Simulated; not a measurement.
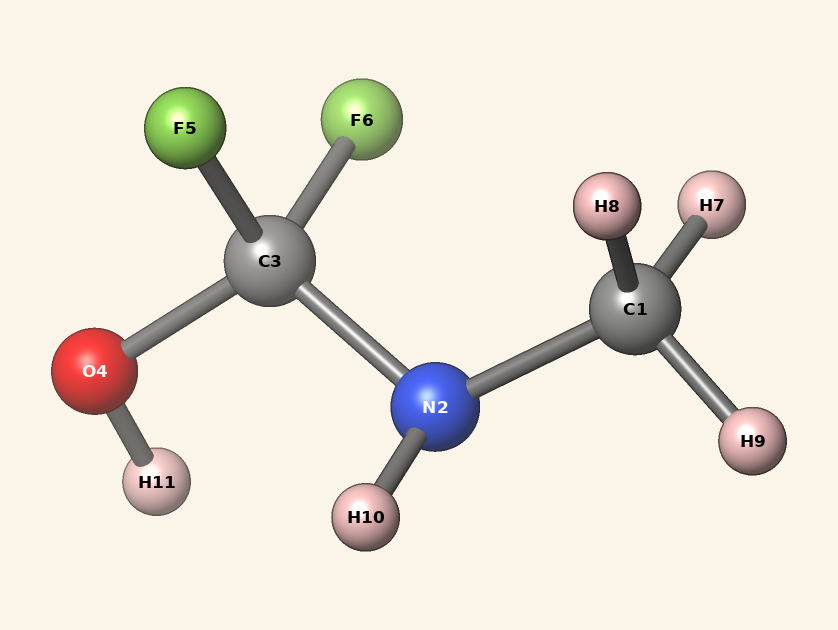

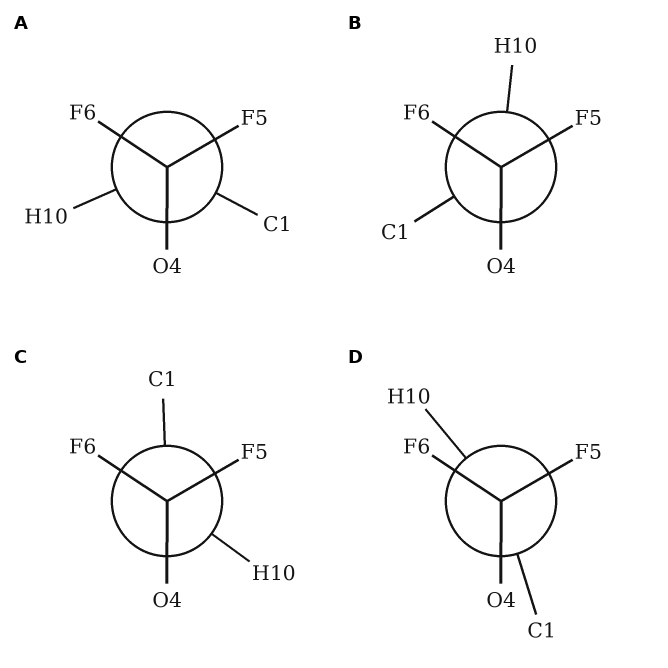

Atoms fade into the background with distance from the viewer. Bonds that would overlap in a projection are set slightly apart. The computed structure is the end point of a PBE-D4/def2-SVP optimisation. No frequency run is at hand to confirm it as a minimum.

Which Newman projection shows the view along C3–N2, with C3 in front?

Answer. C. The torsion angle F5–C3–N2–C1 is −62°, synclinal (gauche).

A run of the calculation behind this (11 atoms in its input) took 16 s (wall time) on 4 threads of Arm Neoverse V1. The host was shared, and the program was a development build.
